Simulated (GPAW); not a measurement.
## SnH₂OF: property calculation

System: SnH₂OF, multiplicity 2, SMILES [OH][SnH][F].
Method: PBE/dzp, UKS, scalar-relativistic datasets (GPAW 26.7.0).

The geometry comes from this level: PBE0-D4/def2-TZVP.

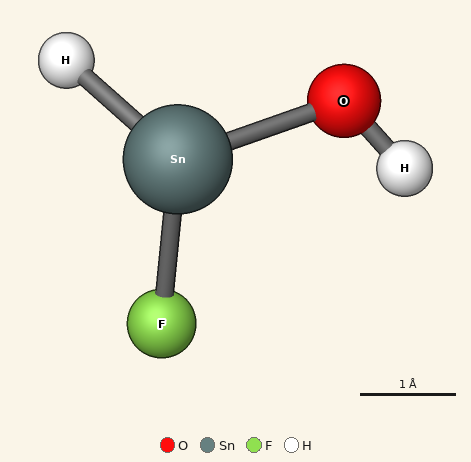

Figure 1. The input geometry (ball-and-stick view, seen on its broad side). Sticks mark near contacts.

### The input (calc.py)
```python
import numpy as np
from ase.io import read
from ase.units import Debye
from gpaw import GPAW

molecule = read("mol.sdf")
molecule.center(vacuum=4.5)
molecule.set_initial_magnetic_moments([0.333333, 0.333333, 0.333333, 0.0, 0.0])

calculator = GPAW(mode="lcao",
                  symmetry="off",
                  basis="dzp",
                  xc="PBE",
                  occupations={"name": "fermi-dirac", "width": 0.0, "fixmagmom": True},
                  maxiter=150,
                  h=0.18,
                  txt="-")
molecule.calc = calculator

energy = molecule.get_potential_energy()
print(f"Energy: {energy:.5f} eV")
forces = molecule.get_forces()
print("Forces (eV/Ang)")
for symbol, f in zip(molecule.symbols, forces):
    print(f'{symbol:2} {f[0]:9.4f} {f[1]:9.4f} {f[2]:9.4f}')
dipole = molecule.get_dipole_moment() / Debye
print(f"Dipole = {np.linalg.norm(dipole):.3f} D")
print("Moments:", molecule.get_magnetic_moments().round(3))
```

### File mol.sdf
```

     RDKit          3D

  5  4  0  0  0  0  0  0  0  0999 V2000
   -0.6841   -1.1806    0.0208 O   0  0  0  0  0  0  0  0  0  0  0  0
    0.2954    0.4036    0.6361 Sn  0  0  0  0  0  3  0  0  0  0  0  0
   -0.0505    1.6824   -0.7731 F   0  0  0  0  0  0  0  0  0  0  0  0
   -1.4952   -0.9690   -0.4509 H   0  0  0  0  0  0  0  0  0  0  0  0
    1.9842   -0.0101    0.5255 H   0  0  0  0  0  0  0  0  0  0  0  0
  2  1  1  0
  3  2  1  0
  4  1  1  0
  5  2  1  0
M  RAD  1   2   2
M  END
$$$$
```

Launched with:
```bash
OMP_NUM_THREADS=1 python calc.py
```

### Log
```
__  _  _
 | _ |_)|_||  |
 |__||  | ||/\| - 26.7.0

units:  Angstrom and eV
cores:  1
OpenMP: False

Versions:
  Python: 3.12.14
  ASE:    3.29.0
  Numpy:  2.5.5
  Scipy:  1.18.1
  Libxc:  7.0.0

Input parameters:
  mode=LCAO(),
  basis={'default': 'dzp'},
  h=0.18,
  maxiter=150,
  occupations=Occupations(name='fermi-dirac', width=0.0, fixmagmom=True),
  symmetry=Symmetry(point_group=False, time_reversal=False),
  xc=XC(name='PBE')
        .------------------------------.
       /|                              |
      / |                              |
     /  |                              |
    /   |                              |
   /    |                              |
  /     |                              |
 *      |                              |
 |      |                              |
 |      |           Sn  H              |
 |      |           F                  |
 |      |      H O                     |
 |      |                              |
 |      .------------------------------.
 |     /                              /
 |    /                              /
 |   /                              /
 |  /                              /
 | /                              /
 |/                              /
 *------------------------------*

Atoms  # Å, Bohr magnetons
|   | symbol |        x |        y |        z |    initial magnetic moments |
|---|--------|----------|----------|----------|-----------------------------|
| 0 |      O | 5.311100 | 4.500000 | 5.293900 | ( 0.0000,  0.0000,  0.3333) |
| 1 |     Sn | 6.290600 | 6.084200 | 5.909200 | ( 0.0000,  0.0000,  0.3333) |
| 2 |      F | 5.944700 | 7.363000 | 4.500000 | ( 0.0000,  0.0000,  0.3333) |
| 3 |      H | 4.500000 | 4.711600 | 4.822200 | ( 0.0000,  0.0000,  0.0000) |
| 4 |      H | 7.979400 | 5.670500 | 5.798600 | ( 0.0000,  0.0000,  0.0000) |

Unit cell  # Å
| periodic |         x |         y |         z |   lengths |    angles |
|----------|-----------|-----------|-----------|-----------|-----------|
|       no | 12.479400 |  0.000000 |  0.000000 | 12.479400 | 90.000000 |
|       no |  0.000000 | 11.863000 |  0.000000 | 11.863000 | 90.000000 |
|       no |  0.000000 |  0.000000 | 10.409200 | 10.409200 | 90.000000 |

Number of symmetries: 1
Symmetry operations  # r_c * U_cc + t_c -> r_c
|   | kind |            matrix            |
|---|------|------------------------------|
| 0 |  E   |  1, 0, 0,  0, 1, 0,  0, 0, 1 |

BZ-sampling:
  Number of BZ points: 1
  Number of IBZ points: 1

  Monkhorst-Pack size: [1, 1, 1]
  Monkhorst-Pack shift: [0, 0, 0]

K-points  # in reciprocal-cell coordinates
|   |                                coordinates |     weight |
|---|--------------------------------------------|------------|
| 0 | (  0.00000000,   0.00000000,   0.00000000) | 1.00000000 |

basis functions: 59
Spin-components: 2 (collinear spins)
Bands:           19
Projectors:      22
Spin-degeneracy: 1
Datatype:        <class 'float'>

  Storage: CPU
  Wave functions: 17_936 bytes (17_936 per core)

Parallelization:
  kpt:    1
  domain: 1
  band:   1

Density:
  Valence electrons: 29.0
  Components: 2
  Grid points: [68 64 56]
  Charge: 0.0  # |e|

Potential:
  Grid points: [68 64 56]

species:
  O:
    name:    Oxygen
    Z:       8.0
    valence: 6
    core:    2
    charge:  0.0  # [|e|]
    file:    O.PBE.gz
    compensation charges:
      type: gauss
      rc: 0.21  # [Å]
      lmax: 2
    cutoffs:
      filter: 1.17  # [Å]
      core: 0.83  # [Å]
    projectors
    | kind |    occ | energy [eV] | rcut [Å] |
    |------|--------|-------------|----------|
    |   2s |  2.000 |     -23.961 |    0.688 |
    |   2p |  4.000 |      -9.029 |    0.598 |
    |    s |        |       3.251 |    0.688 |
    |    p |        |      18.182 |    0.598 |
    |    d |        |       0.000 |    0.619 |

    LCAO basis set for O:
      Name: dzp
      File: O.dzp.basis.gz
      Number of radial functions: 5
      Number of spherical harmonics: 13
        l=0, rc=4.3438 Bohr: 2s-sz confined orbital
        l=1, rc=5.3906 Bohr: 2p-sz confined orbital
        l=0, rc=2.2969 Bohr: 2s-dz split-valence wave
        l=1, rc=2.8906 Bohr: 2p-dz split-valence wave
        l=2, rc=5.3906 Bohr: d-type Gaussian polarization
      Number of RI-basis functions 0

  Sn:
    name:    Tin
    Z:       50.0
    valence: 14
    core:    36
    charge:  0.0  # [|e|]
    file:    Sn.PBE.gz
    compensation charges:
      type: gauss
      rc: 0.38  # [Å]
      lmax: 2
    cutoffs:
      filter: 2.23  # [Å]
      core: 2.35  # [Å]
    projectors
    | kind |    occ | energy [eV] | rcut [Å] |
    |------|--------|-------------|----------|
    |   5s |  2.000 |     -10.538 |    1.201 |
    |   5p |  2.000 |      -3.696 |    1.270 |
    |   4d | 10.000 |     -25.845 |    1.185 |
    |    s |        |      16.674 |    1.201 |
    |    p |        |      23.515 |    1.270 |
    |    d |        |       1.367 |    1.185 |

    LCAO basis set for Sn:
      Name: dzp
      File: Sn.dzp.basis.gz
      Number of radial functions: 7
      Number of spherical harmonics: 23
        l=0, rc=7.1250 Bohr: 5s-sz confined orbital
        l=1, rc=9.5469 Bohr: 5p-sz confined orbital
        l=2, rc=4.0625 Bohr: 4d-sz confined orbital
        l=0, rc=4.1250 Bohr: 5s-dz split-valence wave
        l=1, rc=5.6719 Bohr: 5p-dz split-valence wave
        l=2, rc=2.5938 Bohr: 4d-dz split-valence wave
        l=2, rc=9.5469 Bohr: d-type Gaussian polarization
      Number of RI-basis functions 0

  F:
    name:    Fluorine
    Z:       9.0
    valence: 7
    core:    2
    charge:  0.0  # [|e|]
    file:    F.PBE.gz
    compensation charges:
      type: gauss
      rc: 0.20  # [Å]
      lmax: 2
    cutoffs:
      filter: 1.14  # [Å]
      core: 0.74  # [Å]
    projectors
    | kind |    occ | energy [eV] | rcut [Å] |
    |------|--------|-------------|----------|
    |   2s |  2.000 |     -29.898 |    0.635 |
    |   2p |  5.000 |     -11.110 |    0.635 |
    |    s |        |      -2.687 |    0.635 |
    |    p |        |      16.102 |    0.635 |
    |    d |        |       0.000 |    0.635 |

    LCAO basis set for F:
      Name: dzp
      File: F.dzp.basis.gz
      Number of radial functions: 5
      Number of spherical harmonics: 13
        l=0, rc=3.8594 Bohr: 2s-sz confined orbital
        l=1, rc=4.8750 Bohr: 2p-sz confined orbital
        l=0, rc=2.0156 Bohr: 2s-dz split-valence wave
        l=1, rc=2.6094 Bohr: 2p-dz split-valence wave
        l=2, rc=4.8750 Bohr: d-type Gaussian polarization
      Number of RI-basis functions 0

  H:
    name:    Hydrogen
    Z:       1.0
    valence: 1
    core:    0
    charge:  0.0  # [|e|]
    file:    H.PBE.gz
    compensation charges:
      type: gauss
      rc: 0.15  # [Å]
      lmax: 2
    cutoffs:
      filter: 0.85  # [Å]
      core: 0.53  # [Å]
    projectors
    | kind |    occ | energy [eV] | rcut [Å] |
    |------|--------|-------------|----------|
    |   1s |  1.000 |      -6.494 |    0.476 |
    |    s |        |      20.717 |    0.476 |
    |    p |        |       0.000 |    0.476 |

    LCAO basis set for H:
      Name: dzp
      File: H.dzp.basis.gz
      Number of radial functions: 3
      Number of spherical harmonics: 5
        l=0, rc=6.4219 Bohr: 1s-sz confined orbital
        l=0, rc=3.6094 Bohr: 1s-dz split-valence wave
        l=1, rc=6.4219 Bohr: p-type Gaussian polarization
      Number of RI-basis functions 0

Reference energy: -172790.606718  # eV

eigensolver:
  <gpaw.new.lcao.eigensolver.LCAOEigensolver object at 0x7fbf9fda89e0>
density mixing:
  MSR1-Mixer
  Pratt-step length: 0.05
  Maximum mixing coefficient: 0.75
  Old densities: 10
  SVD Regularization: 0.005
  Good broyden scale: 1.0
  Trust region scale: 1.0
  Backstep threshold: 4.0
  History deletion threshold: 6.0
  Fourier metric: weight=20.0, sigma=0.015

occupation numbers:
  Fixed magnetic moment: 1.000
  # Zero width

FastPoissonSolver using
    Stencil: 6*3+1=19 point O(h^6) finite-difference Laplacian
    FFT axes: []
    FST axes: [np.int64(2), np.int64(1), np.int64(0)]

xc functional:
  name: PBE with 2 nearest neighbor stencil
interpolation: tri-quintic # 5. degree polynomial

        .------------------------------.
       /|                              |
      / |                              |
     /  |                              |
    /   |                              |
   /    |                              |
  /     |                              |
 *      |                              |
 |      |                              |
 |      |           Sn  H              |
 |      |           F                  |
 |      |      H O                     |
 |      |                              |
 |      .------------------------------.
 |     /                              /
 |    /                              /
 |   /                              /
 |  /                              /
 | /                              /
 |/                              /
 *------------------------------*

Atoms  # Å, Bohr magnetons
|   | symbol |        x |        y |        z |    initial magnetic moments |
|---|--------|----------|----------|----------|-----------------------------|
| 0 |      O | 5.311100 | 4.500000 | 5.293900 | ( 0.0000,  0.0000,  0.3333) |
| 1 |     Sn | 6.290600 | 6.084200 | 5.909200 | ( 0.0000,  0.0000,  0.3333) |
| 2 |      F | 5.944700 | 7.363000 | 4.500000 | ( 0.0000,  0.0000,  0.3333) |
| 3 |      H | 4.500000 | 4.711600 | 4.822200 | ( 0.0000,  0.0000,  0.0000) |
| 4 |      H | 7.979400 | 5.670500 | 5.798600 | ( 0.0000,  0.0000,  0.0000) |

Unit cell  # Å
| periodic |         x |         y |         z |   lengths |    angles |
|----------|-----------|-----------|-----------|-----------|-----------|
|       no | 12.479400 |  0.000000 |  0.000000 | 12.479400 | 90.000000 |
|       no |  0.000000 | 11.863000 |  0.000000 | 11.863000 | 90.000000 |
|       no |  0.000000 |  0.000000 | 10.409200 | 10.409200 | 90.000000 |

Number of symmetries: 1
Symmetry operations  # r_c * U_cc + t_c -> r_c
|   | kind |            matrix            |
|---|------|------------------------------|
| 0 |  E   |  1, 0, 0,  0, 1, 0,  0, 0, 1 |

BZ-sampling:
  Number of BZ points: 1
  Number of IBZ points: 1

  Monkhorst-Pack size: [1, 1, 1]
  Monkhorst-Pack shift: [0, 0, 0]

K-points  # in reciprocal-cell coordinates
|   |                                coordinates |     weight |
|---|--------------------------------------------|------------|
| 0 | (  0.00000000,   0.00000000,   0.00000000) | 1.00000000 |

basis functions: 59
Spin-components: 2 (collinear spins)
Bands:           19
Projectors:      22
Spin-degeneracy: 1
Datatype:        <class 'float'>

  Storage: CPU
  Wave functions: 17_936 bytes (17_936 per core)

Parallelization:
  kpt:    1
  domain: 1
  band:   1

Density:
  Valence electrons: 29.0
  Components: 2
  Grid points: [68 64 56]
  Charge: 0.0  # |e|

Potential:
  Grid points: [68 64 56]

species:
  O:
    name:    Oxygen
    Z:       8.0
    valence: 6
    core:    2
    charge:  0.0  # [|e|]
    file:    O.PBE.gz
    compensation charges:
      type: gauss
      rc: 0.21  # [Å]
      lmax: 2
    cutoffs:
      filter: 1.17  # [Å]
      core: 0.83  # [Å]
    projectors
    | kind |    occ | energy [eV] | rcut [Å] |
    |------|--------|-------------|----------|
    |   2s |  2.000 |     -23.961 |    0.688 |
    |   2p |  4.000 |      -9.029 |    0.598 |
    |    s |        |       3.251 |    0.688 |
    |    p |        |      18.182 |    0.598 |
    |    d |        |       0.000 |    0.619 |

    LCAO basis set for O:
      Name: dzp
      File: O.dzp.basis.gz
      Number of radial functions: 5
      Number of spherical harmonics: 13
        l=0, rc=4.3438 Bohr: 2s-sz confined orbital
        l=1, rc=5.3906 Bohr: 2p-sz confined orbital
        l=0, rc=2.2969 Bohr: 2s-dz split-valence wave
        l=1, rc=2.8906 Bohr: 2p-dz split-valence wave
        l=2, rc=5.3906 Bohr: d-type Gaussian polarization
      Number of RI-basis functions 0

  Sn:
    name:    Tin
    Z:       50.0
    valence: 14
    core:    36
    charge:  0.0  # [|e|]
    file:    Sn.PBE.gz
    compensation charges:
      type: gauss
      rc: 0.38  # [Å]
      lmax: 2
    cutoffs:
      filter: 2.23  # [Å]
      core: 2.35  # [Å]
    projectors
    | kind |    occ | energy [eV] | rcut [Å] |
    |------|--------|-------------|----------|
    |   5s |  2.000 |     -10.538 |    1.201 |
    |   5p |  2.000 |      -3.696 |    1.270 |
    |   4d | 10.000 |     -25.845 |    1.185 |
    |    s |        |      16.674 |    1.201 |
    |    p |        |      23.515 |    1.270 |
    |    d |        |       1.367 |    1.185 |

    LCAO basis set for Sn:
      Name: dzp
      File: Sn.dzp.basis.gz
      Number of radial functions: 7
      Number of spherical harmonics: 23
        l=0, rc=7.1250 Bohr: 5s-sz confined orbital
        l=1, rc=9.5469 Bohr: 5p-sz confined orbital
        l=2, rc=4.0625 Bohr: 4d-sz confined orbital
        l=0, rc=4.1250 Bohr: 5s-dz split-valence wave
        l=1, rc=5.6719 Bohr: 5p-dz split-valence wave
        l=2, rc=2.5938 Bohr: 4d-dz split-valence wave
        l=2, rc=9.5469 Bohr: d-type Gaussian polarization
      Number of RI-basis functions 0

  F:
    name:    Fluorine
    Z:       9.0
    valence: 7
    core:    2
    charge:  0.0  # [|e|]
    file:    F.PBE.gz
    compensation charges:
      type: gauss
      rc: 0.20  # [Å]
      lmax: 2
    cutoffs:
      filter: 1.14  # [Å]
      core: 0.74  # [Å]
    projectors
    | kind |    occ | energy [eV] | rcut [Å] |
    |------|--------|-------------|----------|
    |   2s |  2.000 |     -29.898 |    0.635 |
    |   2p |  5.000 |     -11.110 |    0.635 |
    |    s |        |      -2.687 |    0.635 |
    |    p |        |      16.102 |    0.635 |
    |    d |        |       0.000 |    0.635 |

    LCAO basis set for F:
      Name: dzp
      File: F.dzp.basis.gz
      Number of radial functions: 5
      Number of spherical harmonics: 13
        l=0, rc=3.8594 Bohr: 2s-sz confined orbital
        l=1, rc=4.8750 Bohr: 2p-sz confined orbital
        l=0, rc=2.0156 Bohr: 2s-dz split-valence wave
        l=1, rc=2.6094 Bohr: 2p-dz split-valence wave
        l=2, rc=4.8750 Bohr: d-type Gaussian polarization
      Number of RI-basis functions 0

  H:
    name:    Hydrogen
    Z:       1.0
    valence: 1
    core:    0
    charge:  0.0  # [|e|]
    file:    H.PBE.gz
    compensation charges:
      type: gauss
      rc: 0.15  # [Å]
      lmax: 2
    cutoffs:
      filter: 0.85  # [Å]
      core: 0.53  # [Å]
    projectors
    | kind |    occ | energy [eV] | rcut [Å] |
    |------|--------|-------------|----------|
    |   1s |  1.000 |      -6.494 |    0.476 |
    |    s |        |      20.717 |    0.476 |
    |    p |        |       0.000 |    0.476 |

    LCAO basis set for H:
      Name: dzp
      File: H.dzp.basis.gz
      Number of radial functions: 3
      Number of spherical harmonics: 5
        l=0, rc=6.4219 Bohr: 1s-sz confined orbital
        l=0, rc=3.6094 Bohr: 1s-dz split-valence wave
        l=1, rc=6.4219 Bohr: p-type Gaussian polarization
      Number of RI-basis functions 0

Reference energy: -172790.606718  # eV

eigensolver:
  <gpaw.new.lcao.eigensolver.LCAOEigensolver object at 0x7fbf9fca5010>
density mixing:
  MSR1-Mixer
  Pratt-step length: 0.05
  Maximum mixing coefficient: 0.75
  Old densities: 10
  SVD Regularization: 0.005
  Good broyden scale: 1.0
  Trust region scale: 1.0
  Backstep threshold: 4.0
  History deletion threshold: 6.0
  Fourier metric: weight=20.0, sigma=0.015

occupation numbers:
  Fixed magnetic moment: 1.000
  # Zero width

FastPoissonSolver using
    Stencil: 6*3+1=19 point O(h^6) finite-difference Laplacian
    FFT axes: []
    FST axes: [np.int64(2), np.int64(1), np.int64(0)]

xc functional:
  name: PBE with 2 nearest neighbor stencil
interpolation: tri-quintic # 5. degree polynomial

Initialization done in: 23.778 s

convergence criteria:
- Maximum [total energy] change in last 3 cyles: 0.0005 eV / valence electron
- Maximum integral of absolute [dens]ity change: 0.0001 electrons / valence electron
- Maximum integral of absolute [eigenst]ate change: 4e-08 eV^2 / valence electron
maximum number of iterations: 150

SCF iterations
|iter     |     time |      energy | eigst |  dens |  magmom |
|---------|----------|-------------|-------|-------|---------|
|iter:   1| 00:00:24 |  -20.927711 |      c|       |  +1.0016|
|iter:   2| 00:00:28 |  -20.399359 |      c| -0.82 |  +1.0016|
|iter:   3| 00:00:32 |  -19.037873 |      c| -0.86 |  +1.0007|
|iter:   4| 00:00:37 |  -19.036287 |      c| -1.33 |  +1.0004|
|iter:   5| 00:00:41 |  -19.036035c|      c| -1.58 |  +1.0001|
|iter:   6| 00:00:45 |  -19.033386c|      c| -2.10 |  +1.0000|
|iter:   7| 00:00:49 |  -19.033684c|      c| -2.53 |  +1.0000|
|iter:   8| 00:00:54 |  -19.033884c|      c| -2.86 |  +1.0000|
|iter:   9| 00:00:58 |  -19.033902c|      c| -3.48 |  +1.0000|
|iter:  10| 00:01:03 |  -19.033905c|      c| -3.90 |  +1.0000|
|iter:  11| 00:01:09 |  -19.033905c|      c| -4.44c|  +1.0000|

Converged in 11 steps
SCF loop duration: 45.448 s (4.132 s/step)
Energy contributions relative to reference atoms: (reference = -172790.606718)

Energy contributions:
  Kinetic:          39.271408
  Coulomb:         -36.436199
  Zero:              0.519512
  External:          0.000000
  Xc:              -22.388626
  Entropy:           0.000000
  Spinorbit:         0.000000
  ----------------------------
  Free energy:     -19.033905
  Extrapolated:    -19.033905

dipole moment: (-0.022348, -0.056803, 0.352066)  # |e|*Ang

Total magnetic moment: (0.000000, 0.000000, 0.999999)

Local magnetic moments
|        x |        y |         z |
|----------|----------|-----------|
| 0.000000 | 0.000000 |  0.099863 |  # O    0
| 0.000000 | 0.000000 |  0.224313 |  # Sn   1
| 0.000000 | 0.000000 |  0.062275 |  # F    2
| 0.000000 | 0.000000 | -0.001024 |  # H    3
| 0.000000 | 0.000000 |  0.067702 |  # H    4

Fermi levels: -5.370, -4.355
Eigenvalues  # (at kpt = [0.000, 0.000, 0.000])
| band index |      eig [eV] | occ [0-1] |      eig [eV] | occ [0-1] |
|------------|---------------|-----------|---------------|-----------|
|          0 |       -28.154 |     1.000 |       -28.039 |     1.000 |
|        ... |               |           |               |           |
|          6 |       -23.877 |     1.000 |       -23.677 |     1.000 |
|          7 |       -13.060 |     1.000 |       -12.827 |     1.000 |
|          8 |       -10.872 |     1.000 |       -10.671 |     1.000 |
|          9 |        -9.218 |     1.000 |        -8.863 |     1.000 |
|         10 |        -8.600 |     1.000 |        -8.414 |     1.000 |
|         11 |        -8.523 |     1.000 |        -8.325 |     1.000 |
|         12 |        -7.906 |     1.000 |        -7.629 |     1.000 |
|         13 |        -7.312 |     1.000 |        -7.126 |     1.000 |
|         14 |        -5.370 |     1.000 |        -4.355 |     0.000 |
|         15 |        -0.739 |     0.000 |        -0.394 |     0.000 |
|         16 |        -0.432 |     0.000 |        -0.149 |     0.000 |
|         17 |         0.782 |     0.000 |         1.365 |     0.000 |
|         18 |         2.475 |     0.000 |         2.615 |     0.000 |

Gap: 1.755 eV
Transition (v -> c):
  (s=1, k=0, n=13, [0.00, 0.00, 0.00]) -> (s=0, k=0, n=14, [0.00, 0.00, 0.00])
No difference between direct/indirect transitions
vacuum-level: 0.000  # V
Energy: -19.03390 eV

Forces  # eV/Ang
|        x |        y |        z |
|----------|----------|----------|
|  0.76325 | -1.25864 |  0.36442 |  # O    0
|  0.22814 |  0.28836 |  1.03240 |  # Sn   1
| -0.08636 |  0.60133 | -0.64801 |  # F    2
| -1.09014 |  0.35942 | -0.63468 |  # H    3
|  0.31076 | -0.14318 | -0.04404 |  # H    4

Force computation time: 0.987  # s
Forces (eV/Ang)
O     0.7632   -1.2586    0.3644
Sn    0.2281    0.2884    1.0324
F    -0.0864    0.6013   -0.6480
H    -1.0901    0.3594   -0.6347
H     0.3108   -0.1432   -0.0440
Dipole = 1.716 D
Moments: [ 0.1    0.224  0.062 -0.001  0.068]
```

### Results in brief

```csv
quantity,value
outcome,converged
energy relative to the program's reference atoms,−19.0339 eV
basis functions,59
largest force,1.516 eV/Å
dipole moment,1.72 D
hardware,"1 thread of AMD EPYC (Zen 3), 189 GiB of memory available, shared host"
wall time,73 s
peak memory,0.89 GiB
```
